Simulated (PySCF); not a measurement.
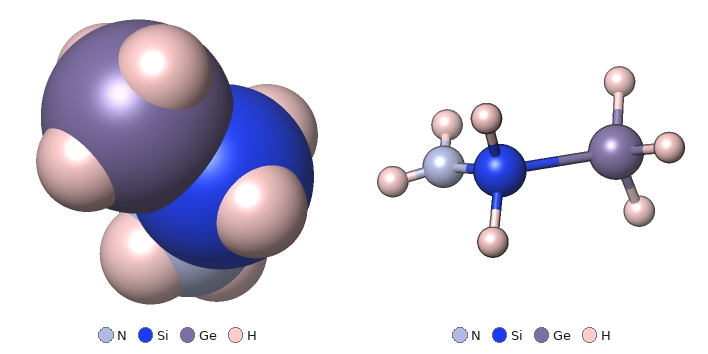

Two views of one molecule.

The geometry was computed by an optimisation with PBE0-D3(BJ)/def2-SVP. No frequency run is at hand to confirm it as a minimum.

> Count the atoms of each element.

GeH₇NSi, 10 atoms: 1 germanium, 7 hydrogen, 1 nitrogen and 1 silicon.

> How many bonds of each kind are drawn?

3 Ge–H, 2 N–H, 2 Si–H, 1 N–Si, 1 Ge–Si.

> Which point group does it belong to?

C1.

> Name some functional groups or characteristic bonds that it holds.

Among them: Si–H bond, Si–N bond.

Time and hardware: the PBE0-D3(BJ)/def2-SVP geometry optimisation behind this (10 atoms in its input) needed 26 s (wall time) on one thread of Arm Neoverse V1, with a peak memory of 0.41 GiB. The host was shared with other jobs.
